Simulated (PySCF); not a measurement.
N2: excited-state calculation

The run: excited-state calculation of N2. Method and program: EOM-CCSD/def2-SVP, RHF (PySCF 2.14.0).

The geometry comes from this level: PBE0-D4/def2-TZVP.

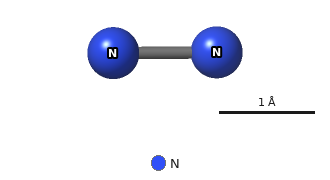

Fig. 1: The input geometry (ball-and-stick view, seen on its broad side). Bond lengths as drawn: N–N 1.09 Å.

The input (run.py)
```python
# N#N
import numpy
from pyscf import gto, cc

molecule = gto.M(
    atom=[
    ('N', (0.465500, -0.150300, 0.239800)),
    ('N', (-0.465500, 0.150300, -0.239800)),
],
    max_memory=1860,
    verbose=3,
    basis='def2-svp',
    spin=0,
)

myscf = molecule.RHF()
myscf.conv_tol = 1e-10
myscf.kernel()
if not myscf.converged:
    myscf = myscf.newton().run(myscf.mo_coeff, myscf.mo_occ)

mycc = cc.CCSD(myscf, frozen=2)
mycc.kernel()
e_final = mycc.e_tot
print('E = %.10f Eh' % e_final)

e, vec = mycc.eomee_ccsd_singlet(nroots=3)
roots = numpy.atleast_1d(e) * 27.211386
print('EOM-EE-CCSD roots (eV)')
for i, w in enumerate(roots, 1):
    print('%3d %10.4f' % (i, w))
```

Run on 1 thread of Arm Neoverse V1, 24 GiB of memory available, shared host.

Launched with:
```bash
OMP_NUM_THREADS=1 python run.py
```

The program's output
```
converged SCF energy = -108.853305247086
E(CCSD) = -109.1628837366616  E_corr = -0.3095784895754233
E = -109.1628837367 Eh
EOM-EE-CCSD roots (eV)
  1     9.7541
  2     9.7541
  3    10.5905
```

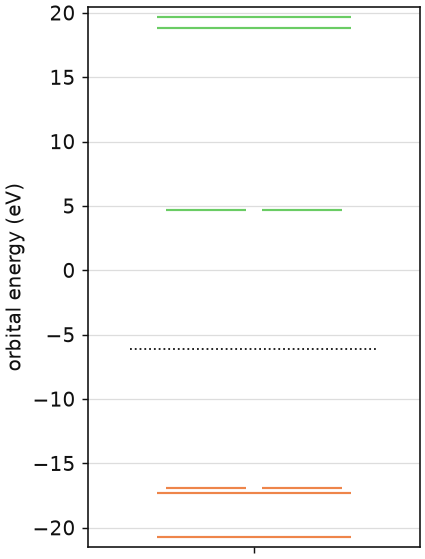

Fig. 2: Orbital energies near the frontier (SCF reference); the dotted line parts filled from empty levels, and levels within 0.02 eV of each other stand side by side. Highest filled −16.89 eV, lowest empty 4.66 eV, 21.55 eV apart.

Key numbers

| quantity | value |
| --- | --- |
| outcome | converged |
| total energy | −109.162884 hartree |
| SCF energy | −108.853305 hartree |
| correlation energy | −0.309578 hartree |
| basis functions | 28 |
| T1 diagnostic | 0.012 |
| HOMO of the SCF reference | −16.89 eV |
| LUMO of the SCF reference | 4.66 eV |
| wall time | 1.3 s |
| peak memory | 0.12 GiB |
